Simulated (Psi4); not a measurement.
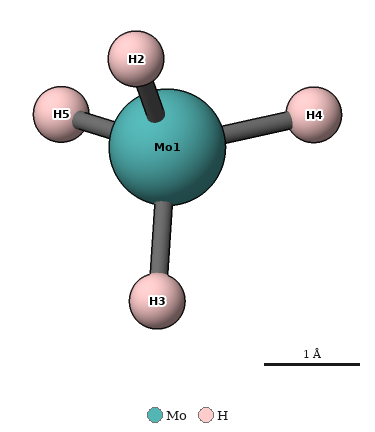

*The structure (ball-and-stick view, seen at a tilt; atoms are numbered from 1 in the order of the input). Sticks mark near contacts.*

Bond lengths as drawn: H–Mo 1.67 Å.

# Run report: MoH₄, excited-state calculation

MoH₄, computed with TDDFT (BLYP)/3-21G, UKS (Psi4 1.11).

The geometry comes from this level: GFN2-xTB.

Input (job.py):
```python
import psi4

psi4.set_memory(1600000000)
psi4.set_num_threads(1)
psi4.set_output_file('output.dat', False)

with open('h4mo.xyz') as f:
    atoms = ''.join(f.readlines()[2:])
mol = psi4.geometry('0 1\n' + atoms + 'no_reorient\nno_com')

psi4.set_options(dict(basis='3-21G', reference='uks', save_jk=True, e_convergence=0.0001, scf_type='pk'))

from psi4.driver.procrouting.response.scf_response import tdscf_excitations
result, w = psi4.energy("BLYP", molecule=mol, return_wfn=True)
states = tdscf_excitations(w, states=4, tda=False)
for k, s in enumerate(states, 1):
    print(f"root {k}: {s['EXCITATION ENERGY'] * 27.211386:.4f} eV  f = {s['OSCILLATOR STRENGTH (LEN)']:.4f}  {s['SYMMETRY']}")
print(f'BLYP energy: {result:.10f} Eh')
```

File h4mo.xyz:
```
5
H4Mo
Mo    -0.001240     0.001980    -0.001290
H      0.011010    -0.018680     1.672620
H      1.573510     0.008210    -0.566310
H     -0.797410     1.371560    -0.539310
H     -0.785860    -1.363070    -0.565700
```

Run as:
```bash
python job.py
```

The program's output:
```
Psi4 1.11 release

   => Loading Basis Set <=

    Name: 3-21G
    Role: ORBITAL
    Keyword: BASIS

         ---------------------------------------------------------
                                   SCF
                              UKS Reference
                        1 Threads,   1525 MiB Core
         ---------------------------------------------------------

  ==> Geometry <==

    Molecular point group: c1
    Full point group: C1

    Geometry (in Angstrom), charge = 0, multiplicity = 1:

       Center              X                  Y                   Z               Mass
    ------------   -----------------  -----------------  -----------------  -----------------
         MO          -0.001240000000     0.001980000000    -0.001290000000    97.905404820000
         H            0.011010000000    -0.018680000000     1.672620000000     1.007825032230
         H            1.573510000000     0.008210000000    -0.566310000000     1.007825032230
         H           -0.797410000000     1.371560000000    -0.539310000000     1.007825032230
         H           -0.785860000000    -1.363070000000    -0.565700000000     1.007825032230

  Running in c1 symmetry.

  Rotational constants: A =      2.24476  B =      2.23891  C =      2.23752 [cm^-1]
  Rotational constants: A =  67296.34995  B =  67120.78238  C =  67079.20301 [MHz]
  Nuclear repulsion =   54.294995041625711

  Charge       = 0
  Multiplicity = 1
  Electrons    = 46
  Nalpha       = 23
  Nbeta        = 23

  ==> Algorithm <==

  SCF Algorithm Type is PK.
  DIIS enabled.
  MOM disabled.
  Fractional occupation disabled.
  Guess Type is SAD.
  Energy threshold   = 1.00e-04
  Density threshold  = 1.00e-06
  Integral threshold = 1.00e-12

  ==> Primary Basis <==

  Basis Set: 3-21G
    Blend: 3-21G
    Number of shells: 22
    Number of basis functions: 47
    Number of Cartesian functions: 47
    Spherical Harmonics?: false
    Max angular momentum: 2

  ==> DFT Potential <==

   => LibXC <=

    Version 7.1.2

   => Composite Functional: BLYP <=

    BLYP GGA Exchange-Correlation Functional

    Deriv               =              1
    GGA                 =           TRUE
    Meta                =          FALSE

    Exchange Hybrid     =          FALSE
    MP2 Hybrid          =          FALSE

   => Exchange Functionals <=

    1.0000     XC_GGA_X_B88

   => Correlation Functionals <=

    1.0000     XC_GGA_C_LYP

   => LibXC Density Thresholds  <==

    XC_GGA_C_LYP:  1.00E-14
    XC_GGA_X_B88:  1.00E-15

   => Molecular Quadrature <=

    Radial Scheme          =       TREUTLER
    Pruning Scheme         =           NONE
    Nuclear Scheme         =       TREUTLER

    Blocking Scheme        =         OCTREE
    BS radius alpha        =              1
    Pruning alpha          =              1
    Radial Points          =             75
    Spherical Points       =            302
    Total Points           =         110259
    Total Blocks           =            876
    Max Points             =            256
    Max Functions          =             47
    Weights Tolerance      =       1.00E-15

  ==> Integral Setup <==

  Using in-core PK algorithm.
   Calculation information:
      Number of atoms:                   5
      Number of AO shells:              22
      Number of primitives:             45
      Number of atomic orbitals:        47
      Number of basis functions:        47

      Integral cutoff                 1.00e-12
      Number of threads:                 1

  Performing in-core PK
  Using 1273512 doubles for integral storage.
  We computed 32131 shell quartets total.
  Whereas there are 32131 unique shell quartets.

  ==> DiskJK: Disk-Based J/K Matrices <==

    J tasked:                  Yes
    K tasked:                   No
    wK tasked:                  No
    Memory [MiB]:             1030
    Schwarz Cutoff:          1E-12

  Cached 100.0% of DFT collocation blocks in 0.111 [GiB].

  Minimum eigenvalue in the overlap matrix is 1.4727829743E-03.
  Reciprocal condition number of the overlap matrix is 2.7380149249E-04.
    Using symmetric orthogonalization.

  ==> Pre-Iterations <==

  SCF Guess: Superposition of Atomic Densities via on-the-fly atomic UHF (no occupation information).

   -------------------------
    Irrep   Nso     Nmo
   -------------------------
     A         47      47
   -------------------------
    Total      47      47
   -------------------------

  ==> Iterations <==

                        Total Energy        Delta E     RMS |[F,P]|

   @UKS iter SAD: -3959.61555844232225   -3.95962e+03   0.00000e+00
   @UKS iter   1: -3957.99275470546627    1.62280e+00   5.11720e-02 ADIIS/DIIS
   @UKS iter   2: -3938.55256582598804    1.94402e+01   1.26422e-01 ADIIS
   @UKS iter   3: -3958.83859351531555   -2.02860e+01   3.22073e-02 ADIIS/DIIS
   @UKS iter   4: -3960.81477232878751   -1.97618e+00   1.81353e-02 ADIIS/DIIS
   @UKS iter   5: -3961.19456212957766   -3.79790e-01   6.43339e-03 ADIIS/DIIS
   @UKS iter   6: -3961.22301785846912   -2.84557e-02   4.13103e-03 ADIIS/DIIS
   @UKS iter   7: -3961.24329832374542   -2.02805e-02   2.57411e-03 ADIIS/DIIS
   @UKS iter   8: -3961.24227113183224    1.02719e-03   2.20322e-03 ADIIS/DIIS
   @UKS iter   9: -3961.24645986814994   -4.18874e-03   1.80914e-03 ADIIS/DIIS
   @UKS iter  10: -3961.24261516334309    3.84470e-03   2.36107e-03 ADIIS/DIIS
   @UKS iter  11: -3961.24313623165153   -5.21068e-04   2.23940e-03 ADIIS/DIIS
   @UKS iter  12: -3961.24828616881678   -5.14994e-03   1.63594e-03 ADIIS/DIIS
   @UKS iter  13: -3961.24657998659904    1.70618e-03   1.60469e-03 ADIIS/DIIS
   @UKS iter  14: -3961.24814522137103   -1.56523e-03   1.65590e-03 ADIIS/DIIS
   @UKS iter  15: -3961.24681667098776    1.32855e-03   1.71667e-03 ADIIS/DIIS
   @UKS iter  16: -3961.24658130330636    2.35368e-04   1.66221e-03 ADIIS/DIIS
   @UKS iter  17: -3961.24778011892749   -1.19882e-03   1.54133e-03 ADIIS/DIIS
   @UKS iter  18: -3961.23997959366397    7.80053e-03   2.88338e-03 ADIIS/DIIS
   @UKS iter  19: -3961.24065285802044   -6.73264e-04   2.82176e-03 ADIIS/DIIS
   @UKS iter  20: -3961.24064841808240    4.43994e-06   2.83186e-03 ADIIS/DIIS
   @UKS iter  21: -3961.24070280486103   -5.43868e-05   2.80447e-03 ADIIS/DIIS
   @UKS iter  22: -3961.24233819629944   -1.63539e-03   2.63282e-03 ADIIS/DIIS
   @UKS iter  23: -3961.24300445714107   -6.66261e-04   2.60585e-03 ADIIS/DIIS
   @UKS iter  24: -3961.24474547624550   -1.74102e-03   2.43555e-03 ADIIS/DIIS
   @UKS iter  25: -3961.23936480851080    5.38067e-03   2.33980e-03 ADIIS/DIIS
   @UKS iter  26: -3961.24787209171200   -8.50728e-03   2.06483e-03 ADIIS/DIIS
   @UKS iter  27: -3961.24829534905530   -4.23257e-04   1.94624e-03 ADIIS/DIIS
   @UKS iter  28: -3961.23692509232433    1.13703e-02   2.55693e-03 ADIIS/DIIS
   @UKS iter  29: -3961.24351423854705   -6.58915e-03   1.93706e-03 ADIIS/DIIS
   @UKS iter  30: -3961.25019789331191   -6.68365e-03   1.57045e-03 ADIIS/DIIS
   @UKS iter  31: -3961.24755282720344    2.64507e-03   2.23317e-03 ADIIS/DIIS
   @UKS iter  32: -3961.24919535949175   -1.64253e-03   2.50539e-03 ADIIS/DIIS
   @UKS iter  33: -3961.25598464610357   -6.78929e-03   2.49524e-03 ADIIS/DIIS
   @UKS iter  34: -3961.26461831582355   -8.63367e-03   2.19002e-03 ADIIS/DIIS
   @UKS iter  35: -3961.28826069442175   -2.36424e-02   1.16926e-03 ADIIS/DIIS
   @UKS iter  36: -3961.29368708472475   -5.42639e-03   8.50937e-04 ADIIS/DIIS
   @UKS iter  37: -3961.29230527393338    1.38181e-03   9.80393e-04 ADIIS/DIIS
   @UKS iter  38: -3961.29762238655258   -5.31711e-03   3.41259e-04 ADIIS/DIIS
   @UKS iter  39: -3961.29813698164389   -5.14595e-04   8.60981e-05 DIIS
   @UKS iter  40: -3961.29813736242659   -3.80783e-07   5.75817e-05 DIIS
   @UKS iter  41: -3961.29815010414768   -1.27417e-05   2.44534e-05 DIIS
   @UKS iter  42: -3961.29815134393357   -1.23979e-06   5.99946e-06 DIIS
   @UKS iter  43: -3961.29815140115670   -5.72231e-08   2.21609e-06 DIIS
   @UKS iter  44: -3961.29815142142161   -2.02649e-08   2.32787e-07 DIIS
  Energy and wave function converged.

  ==> Post-Iterations <==

   Electrons on quadrature grid:
      Nalpha   =   23.0000013163 ; deviation = 1.316e-06
      Nbeta    =   23.0000013071 ; deviation = 1.307e-06
      Ntotal   =   46.0000026233 ; deviation = 2.623e-06

   @Spin Contamination Metric:   1.000193229E+00
   @S^2 Expected:                0.000000000E+00
   @S^2 Observed:                1.000193229E+00
   @S   Expected:                0.000000000E+00
   @S   Observed:                0.000000000E+00

    Orbital Energies [Eh]
    ---------------------

    Alpha Occupied:

       1A   -706.266747     2A    -98.543862     3A    -90.471119
       4A    -90.469875     5A    -90.468258     6A    -16.892079
       7A    -13.686096     8A    -13.684335     9A    -13.683363
      10A     -8.436073    11A     -8.434503    12A     -8.434447
      13A     -8.433227    14A     -8.429600    15A     -2.275962
      16A     -1.383408    17A     -1.373593    18A     -1.357168
      19A     -0.292644    20A     -0.283662    21A     -0.282687
      22A     -0.280537    23A     -0.179147

    Alpha Virtual:

      24A     -0.136759    25A     -0.094383    26A     -0.092907
      27A     -0.089932    28A      0.025747    29A      0.052573
      30A      0.052953    31A      0.053490    32A      0.165059
      33A      0.167117    34A      0.168947    35A      0.171218
      36A      0.369505    37A      0.693670    38A      0.721640
      39A      0.850523    40A      0.851246    41A      0.852524
      42A      1.082494    43A      1.083851    44A      1.086730
      45A      1.110909    46A      2.323604    47A    126.686792

    Beta Occupied:

       1A   -706.266747     2A    -98.543860     3A    -90.471393
       4A    -90.469346     5A    -90.468509     6A    -16.892078
       7A    -13.686468     8A    -13.683812     9A    -13.683512
      10A     -8.436261    11A     -8.434469    12A     -8.434290
      13A     -8.433414    14A     -8.429411    15A     -2.275955
      16A     -1.385519    17A     -1.368819    18A     -1.359807
      19A     -0.292652    20A     -0.283973    21A     -0.282104
      22A     -0.280801    23A     -0.178644

    Beta Virtual:

      24A     -0.137285    25A     -0.094768    26A     -0.092066
      27A     -0.090308    28A      0.025745    29A      0.052476
      30A      0.053125    31A      0.053421    32A      0.164617
      33A      0.168152    34A      0.168963    35A      0.170633
      36A      0.369503    37A      0.693997    38A      0.721257
      39A      0.850444    40A      0.851464    41A      0.852425
      42A      1.082307    43A      1.084446    44A      1.086388
      45A      1.110877    46A      2.323621    47A    126.686793

    Final Occupation by Irrep:
              A
    DOCC [    23 ]
    SOCC [     0 ]
    NA   [    23 ]
    NB   [    23 ]

  @UKS Final Energy: -3961.29815142142161

   => Energetics <=

    Nuclear Repulsion Energy =             54.2949950416257110
    One-Electron Energy =               -5577.2395699073586002
    Two-Electron Energy =                1684.2874335730218718
    DFT Exchange-Correlation Energy =    -122.6410101287108603
    Empirical Dispersion Energy =           0.0000000000000000
    VV10 Nonlocal Energy =                  0.0000000000000000
    Total Energy =                      -3961.2981514214216077

  UHF NO Occupations:
  HONO-2 :   21  A 1.9999456
  HONO-1 :   22  A 1.9999392
  HONO-0 :   23  A 1.0110226
  LUNO+0 :   24  A 0.9889774
  LUNO+1 :   25  A 0.0000608
  LUNO+2 :   26  A 0.0000544
  LUNO+3 :   27  A 0.0000395

Computation Completed

Properties will be evaluated at   0.000000,   0.000000,   0.000000 [a0]

Properties computed using the SCF density matrix

 Multipole Moments:

 ------------------------------------------------------------------------------------
     Multipole            Electronic (a.u.)      Nuclear  (a.u.)        Total (a.u.)
 ------------------------------------------------------------------------------------

 L = 1.  Multiply by 2.5417464519 to convert [e a0] to [Debye]
 Dipole X            :          0.0928874           -0.0960548           -0.0031673
 Dipole Y            :         -0.1485821            0.1534080            0.0048258
 Dipole Z            :          0.0963325           -0.0999287           -0.0035962
 Magnitude           :                                                    0.0068010

 ------------------------------------------------------------------------------------

	total time  =          6 seconds =       0.10 minutes

******************************************************************************************
**********                               WARNING                                **********
**********       The names of excited state variables changed between 1.5       **********
**********     and 1.6. For a quick solution, remove the symmetry specifier     **********
**********   from the variable name. For full details, see 'Notes on Psivars'   **********
**********                        in the documentation.                         **********
******************************************************************************************

         ---------------------------------------------------------
                         TDSCF excitation energies
         ---------------------------------------------------------

  ==> Options <==

     Residual threshold  : 1.0000e-04
     Initial guess       : denominators
     Reference           : UHF
     Solver type         : RPA (Hamiltonian)

  ==> Requested Excitations <==

      4 singlet states with A symmetry

  ==> Seeking the lowest 4 singlet states with A symmetry

                        Generalized Hamiltonian Solver

  ==> Options <==

    Max number of iterations        = 60
    Eigenvector tolerance           = 1.0000e-04
    Max number of expansion vectors = 800

  => Iterations <=
                              Max[D[value]]     Max[|R|]   # vectors
  HamiltonianSolver iter   1:   8.13417e-02  8.70979e-02     16
  HamiltonianSolver iter   2:   4.12736e-03  2.48801e-02     20
  HamiltonianSolver iter   3:   9.04942e-05  2.39972e-03     28
  HamiltonianSolver iter   4:   1.30976e-06  4.72535e-04     36
  HamiltonianSolver iter   5:   5.58130e-08  1.20152e-04     44
  HamiltonianSolver iter   6:   2.91606e-09  6.94330e-05     46      Converged

******************************************************************************************
**********                               WARNING                                **********
**********  Length-gauge rotatory strengths are **NOT** gauge-origin invariant  **********
******************************************************************************************

                                    Excitation Energy         Total Energy        Oscillator Strength             Rotatory Strength
     #   Sym: GS->ES (Trans)        au              eV              au          au (length)    au (velocity)    au (length)    au (velocity)
    ---- -------------------- --------------- --------------- --------------- --------------- --------------- --------------- ---------------
     1        A->A (1 A)       0.00143         0.03901        -3961.29672      0.0000          0.0000         -0.0000         -0.0000
     2        A->A (1 A)       0.06005         1.63399        -3961.23810      0.0000          0.0000         -0.0000         -0.0000
     3        A->A (1 A)       0.07974         2.16972        -3961.21842      0.0000          0.0000         -0.0002          0.0112
     4        A->A (1 A)       0.08106         2.20587        -3961.21709      0.0001          0.0034         -0.0243         -0.1291

Contributing excitations and de-excitations
Only contributions with abs(coeff) > 1.00e-01 will be printed:

Excited State    1 (1 A):   0.00143 au   31779.91 nm f = 0.0000
Alpha orbitals:
  Sums of squares: Xssq =  3.767424e+00; Yssq =  3.291150e+00; Xssq - Yssq =  4.762740e-01
     23a (a) ->  24a (a)   -1.939426 (376.137%)
     23a (a) <-  24a (a)   -1.812521 (328.523%)
Beta orbitals:
  Sums of squares: Xssq =  4.049777e+00; Yssq =  3.526051e+00; Xssq - Yssq =  5.237260e-01
     23a (b) ->  24a (b)    2.010373 (404.160%)
     23a (b) <-  24a (b)    1.875661 (351.811%)

Excited State    2 (1 A):   0.06005 au   758.78 nm f = 0.0000
Alpha orbitals:
  Sums of squares: Xssq =  5.407400e-01; Yssq =  1.750926e-02; Xssq - Yssq =  5.232307e-01
     23a (a) ->  24a (a)   -0.731661 (53.533%)
     23a (a) <-  24a (a)    0.126141 ( 1.591%)
Beta orbitals:
  Sums of squares: Xssq =  4.950561e-01; Yssq =  1.828683e-02; Xssq - Yssq =  4.767693e-01
     23a (b) ->  24a (b)   -0.699446 (48.922%)
     23a (b) <-  24a (b)    0.128909 ( 1.662%)

Excited State    3 (1 A):   0.07974 au   571.43 nm f = 0.0000
Alpha orbitals:
  Sums of squares: Xssq =  4.561333e-01; Yssq =  9.177311e-04; Xssq - Yssq =  4.552156e-01
     23a (a) ->  26a (a)    0.672262 (45.194%)
Beta orbitals:
  Sums of squares: Xssq =  5.458995e-01; Yssq =  1.115134e-03; Xssq - Yssq =  5.447844e-01
     23a (b) ->  26a (b)    0.736050 (54.177%)

Excited State    4 (1 A):   0.08106 au   562.06 nm f = 0.0001
Alpha orbitals:
  Sums of squares: Xssq =  3.721666e-01; Yssq =  4.464736e-04; Xssq - Yssq =  3.717202e-01
     23a (a) ->  25a (a)   -0.602692 (36.324%)
Beta orbitals:
  Sums of squares: Xssq =  6.296994e-01; Yssq =  1.419593e-03; Xssq - Yssq =  6.282798e-01
     23a (b) ->  25a (b)   -0.118860 ( 1.413%)
     23a (b) ->  27a (b)    0.782224 (61.187%)

******************************************************************************************
**********                               WARNING                                **********
**********       The names of excited state variables changed between 1.5       **********
**********     and 1.6. For a quick solution, remove the symmetry specifier     **********
**********   from the variable name. For full details, see 'Notes on Psivars'   **********
**********                        in the documentation.                         **********
******************************************************************************************
```

Standard output:
```
root 1: 0.0390 eV  f = 0.0000  A
root 2: 1.6340 eV  f = 0.0000  A
root 3: 2.1697 eV  f = 0.0000  A
root 4: 2.2059 eV  f = 0.0001  A
BLYP energy: -3961.2981514214 Eh
```

Summary:

| quantity | value |
| --- | --- |
| outcome | converged |
| total energy | −3961.298151 hartree |
| basis functions | 47 |
| ⟨S²⟩ | 1.000 |
| HOMO | −4.86 eV |
| LUMO | −3.74 eV |
| dipole moment | 0.02 D |
| hardware | 1 thread of Intel Xeon (Granite Rapids), 128 GiB of memory available, shared host |
| wall time | 12 s |
| peak memory | 0.33 GiB |

Notes:

Settings chosen away from the usual ones: e_convergence set to 0.0001. The record of the run, not the program, notes: spin contaminated. ⟨S²⟩ is 1.00 against 0.00 for a pure state: the solution is spin-contaminated. The run takes a singlet; with an open-shell metal another spin state may lie lower.
